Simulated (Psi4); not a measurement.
# HNO3 (peroxynitrous acid): BHLYP/6-311+G(d,p)

Aim: the vertical ionisation energy of HNO3 (peroxynitrous acid) at BHLYP/6-311+G**, from 2 runs. 

The calculation is run with Psi4 1.11.

1 further run of the same task is left out (set aside as unsound or not needed).

### 1 The structure to begin with

HNO3 has 5 atoms, charge 0, and is taken as a singlet. As SMILES, `O=NOO`. The shape is that of a PBE0-D4/def2-TZVP optimisation. This is one conformer, not always the lowest.

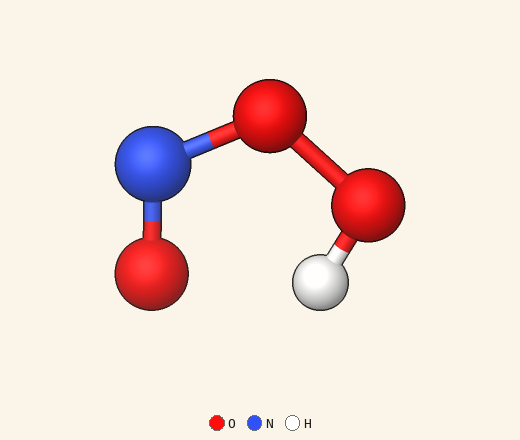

The structure, seen from a chosen angle (oxygen red, nitrogen blue, hydrogen white).

### 2 The energy at BHLYP/6-311+G(d,p)

The input, hno3.xyz:

```xyz
5
HNO3
O      0.136350    -0.835310     0.979060
N     -0.871770    -0.628300     0.400790
O     -0.775090     0.288530    -0.589000
O      0.508600     0.826880    -0.747550
H      1.001920     0.348200    -0.043280
```

The input, job.py:

```python
import psi4

psi4.set_memory(2200000000)
psi4.set_num_threads(1)
psi4.set_output_file('run.log', False)

with open('hno3.xyz') as f:
    atoms = ''.join(f.readlines()[2:])
geom = psi4.geometry('0 1\n' + atoms + 'symmetry c1\nno_reorient\nno_com')

options = {'reference': 'rks', 'puream': True, 'e_convergence': 1e-09, 'd_convergence': 1e-08, 'scf_type': 'pk', 'dft_radial_points': 99, 'dft_spherical_points': 590}
psi4.set_options(options)

energy_value, wavefunction = psi4.energy("bhhlyp/6-311+G**", molecule=geom, return_wfn=True)
psi4.oeprop(wavefunction, "QUADRUPOLE", "MULLIKEN_CHARGES", "MAYER_INDICES", title="BHHLYP")
print(f'total energy {energy_value:.8f} hartree = {energy_value * 27.211386:.5f} eV')
for k, v in sorted(psi4.core.scalar_variables().items()):
    print(f'{k:45s} {v:18.10f}')
```

Command:

```bash
python job.py
```

run.log:

```text
[...]
  Running in c1 symmetry.
[...]
  Nuclear repulsion =  124.505206358298807
[...]
  Multiplicity = 1
[...]
  Nalpha       = 16
  Nbeta        = 16
[...]
    Number of basis functions: 94
[...]
   @RKS iter   1:  -280.65982211536920   -4.15590e-01   5.72448e-03 DIIS/ADIIS
[...]
   @RKS iter  12:  -280.75836050210091   -2.85922e-11   8.70505e-09 DIIS
[...]
    Orbital Energies [Eh]
    ---------------------
    Doubly Occupied:
       1A    -19.848840     2A    -19.802163     3A    -19.789642
       4A    -15.035786     5A     -1.454580     6A     -1.322097
       7A     -1.124496     8A     -0.823780     9A     -0.726281
      10A     -0.651608    11A     -0.648143    12A     -0.535354
      13A     -0.530223    14A     -0.528021    15A     -0.409937
      16A     -0.400454
[...]
  @RKS Final Energy:  -280.75836050210091
   => Energetics <=
    Nuclear Repulsion Energy =            124.5052063582988069
    One-Electron Energy =                -631.0072583409644267
    Two-Electron Energy =                 242.7644642559997692
    DFT Exchange-Correlation Energy =     -17.0207727754350628
    Empirical Dispersion Energy =           0.0000000000000000
    VV10 Nonlocal Energy =                  0.0000000000000000
    Total Energy =                       -280.7583605021009134
[...]
 Multipole Moments:
 ------------------------------------------------------------------------------------
     Multipole            Electronic (a.u.)      Nuclear  (a.u.)        Total (a.u.)
 ------------------------------------------------------------------------------------
 L = 1.  Multiply by 2.5417464519 to convert [e a0] to [Debye]
 Dipole X            :         11.9074864          -11.6059231            0.3015634
 Dipole Y            :          3.2843705           -3.4187035           -0.1343330
 Dipole Z            :          0.4384757           -0.1845696            0.2539062
 Magnitude           :                                                    0.4164783
 L = 2.  Multiply by 1.3450342976 to convert [e a0^2] to [Debye ang]
 Quadrupole XX       :        -63.5535286           47.6664396          -15.8870891
 Quadrupole XY       :        -17.3005360           17.3095213            0.0089853
[...]
  Mulliken Charges: (a.u.)
   Center  Symbol    Alpha    Beta     Spin     Total
       1     O     4.06247  4.06247  0.00000 -0.12493
       2     N     3.54776  3.54776  0.00000 -0.09553
       3     O     3.93334  3.93334  0.00000  0.13332
       4     O     4.09645  4.09645  0.00000 -0.19291
       5     H     0.35998  0.35998  0.00000  0.28005
   Total alpha = 16.00000, Total beta = 16.00000, Total charge =  0.00000
  Mayer Bond Indices:
[...]
```

Standard output:

```text
total energy -280.75836050 hartree = -7639.82412 eV
CURRENT ENERGY                                   -280.7583605021
CURRENT REFERENCE ENERGY                         -280.7583605021
DD SOLVATION ENERGY                                 0.0000000000
DFT FUNCTIONAL TOTAL ENERGY                      -280.7583605021
DFT TOTAL ENERGY                                 -280.7583605021
DFT VV10 ENERGY                                     0.0000000000
DFT XC ENERGY                                     -17.0207727754
GRID ELECTRONS ALPHA                               15.9999999884
GRID ELECTRONS BETA                                15.9999999884
GRID ELECTRONS TOTAL                               31.9999999768
NUCLEAR REPULSION ENERGY                          124.5052063583
ONE-ELECTRON ENERGY                              -631.0072583410
PCM POLARIZATION ENERGY                             0.0000000000
PE ENERGY                                           0.0000000000
SCF ITERATION ENERGY                             -280.7583605021
SCF ITERATIONS                                     12.0000000000
SCF TOTAL ENERGY                                 -280.7583605021
TWO-ELECTRON ENERGY                               242.7644642560
XC GRID RADIAL POINTS                              99.0000000000
XC GRID SPHERICAL POINTS                          590.0000000000
XC GRID TOTAL POINTS                           283274.0000000000
```

Wall time 13 s (1 thread of Intel Xeon 6975P-C (Granite Rapids), shared host); peak memory 1 GiB.

### 3 The doublet cation: energy and gradient at UBHLYP/6-311+G(d,p)

The input, run.py:

```python
import numpy as np
from ase.calculators.psi4 import Psi4
from ase import Atoms

a = Atoms(['O', 'N', 'O', 'O', 'H'], positions=[
    [0.136350, -0.835310, 0.979060],
    [-0.871770, -0.628300, 0.400790],
    [-0.775090, 0.288530, -0.589000],
    [0.508600, 0.826880, -0.747550],
    [1.001920, 0.348200, -0.043280],
])
calc = Psi4(atoms=a, method='bhhlyp', basis='6-311+G**', memory='2200MB', num_threads=1, charge=1, multiplicity=2, label='calc', reference='uks')
calc.psi4.set_options({'puream': True, 'e_convergence': 1e-09, 'd_convergence': 1e-08, 'scf_type': 'pk', 'dft_radial_points': 99, 'dft_spherical_points': 590, 'maxiter': 100})
a.calc = calc

forces = a.get_forces()
print(f'energy: {a.get_potential_energy():.6f} eV')
print('forces / eV A^-1')
print(np.round(forces, 5))
```

Command:

```bash
python run.py
```

calc.dat:

```text
[...]
  Running in c1 symmetry.
[...]
  Nuclear repulsion =  124.505206358298807
[...]
  Multiplicity = 2
[...]
  Nalpha       = 16
  Nbeta        = 15
[...]
    Number of basis functions: 94
[...]
   @UKS iter   1:  -280.15337846393663    9.08536e-02   6.29693e-03 ADIIS/DIIS
[...]
   @UKS iter  21:  -280.30224939686030   -4.26326e-12   8.96949e-09 DIIS
[...]
   @S^2 Observed:                7.725861572E-01
[...]
    Orbital Energies [Eh]
    ---------------------
    Alpha Occupied:
       1A    -20.225530     2A    -20.198037     3A    -20.087879
       4A    -15.403915     5A     -1.820839     6A     -1.661341
       7A     -1.441106     8A     -1.163004     9A     -1.085152
      10A     -1.013163    11A     -0.990917    12A     -0.858750
      13A     -0.847626    14A     -0.838247    15A     -0.794722
      16A     -0.694278
    Alpha Virtual:
      17A     -0.405511    18A     -0.244244    19A     -0.163736
      20A     -0.123350    21A     -0.101560    22A     -0.088083
      23A     -0.077492    24A     -0.047097    25A     -0.003064
[...]
  @UKS Final Energy:  -280.30224939686030
   => Energetics <=
    Nuclear Repulsion Energy =            124.5052063582988069
    One-Electron Energy =                -620.3941800880493247
    Two-Electron Energy =                 232.3792525176051811
    DFT Exchange-Correlation Energy =     -16.7925281847149215
    Empirical Dispersion Energy =           0.0000000000000000
    VV10 Nonlocal Energy =                  0.0000000000000000
    Total Energy =                       -280.3022493968602475
[...]
 Multipole Moments:
 ------------------------------------------------------------------------------------
     Multipole            Electronic (a.u.)      Nuclear  (a.u.)        Total (a.u.)
 ------------------------------------------------------------------------------------
 L = 1.  Multiply by 2.5417464519 to convert [e a0] to [Debye]
 Dipole X            :         -0.9037013            1.1412181            0.2375168
 Dipole Y            :         -0.9397279            0.3893579           -0.5503701
 Dipole Z            :          0.7373132           -0.0412057            0.6961075
 Magnitude           :                                                    0.9186332
[...]
  -Total Gradient:
     Atom            X                  Y                   Z
    ------   -----------------  -----------------  -----------------
       1        0.067145312271     0.012375712277     0.009319356248
       2       -0.075971198935    -0.041616237184     0.020275133343
       3        0.020380358783     0.036188798674    -0.033367209927
       4        0.001283433231     0.017923729474    -0.019558212964
       5       -0.012836786066    -0.024869612710     0.023328652280
[...]
```

The script printed:

```text
energy: -7627.412712 eV
forces / eV A^-1
[[-3.45275 -0.63638 -0.47922]
 [ 3.9066   2.13999 -1.04259]
 [-1.048   -1.8609   1.71581]
 [-0.066   -0.92168  1.00572]
 [ 0.66009  1.27885 -1.19961]]
```

It took 33 s on 1 thread of Intel Xeon 6975P-C (Granite Rapids), shared host; peak memory 1 GiB.

### 4 Summary of results

Level: BHLYP/6-311+G**.

| quantity | value |
| --- | --- |
| singlet HNO3: total energy | -280.75836 Eh |
| singlet HNO3: dipole moment | 1.06 D |
| singlet HNO3: HOMO energy | -10.90 eV |
| singlet HNO3: LUMO energy | -1.63 eV |
| singlet HNO3: HOMO–LUMO gap | 9.27 eV |
| doublet cation: total energy | -280.30225 Eh |
| doublet cation: HOMO energy (highest over α and β) | -18.89 eV |
| doublet cation: LUMO energy (lowest over α and β) | -13.66 eV |
| doublet cation: ⟨S²⟩ | 0.773 |
| doublet cation: largest force on an atom | 4.575 eV/Å |
| vertical ionisation energy (to the doublet cation) | 12.411 eV |

In words: The vertical ionisation energy comes to 12.41 eV (286 kcal/mol). The negative HOMO energy of the first species, 10.90 eV, lies 1.51 eV below that difference.
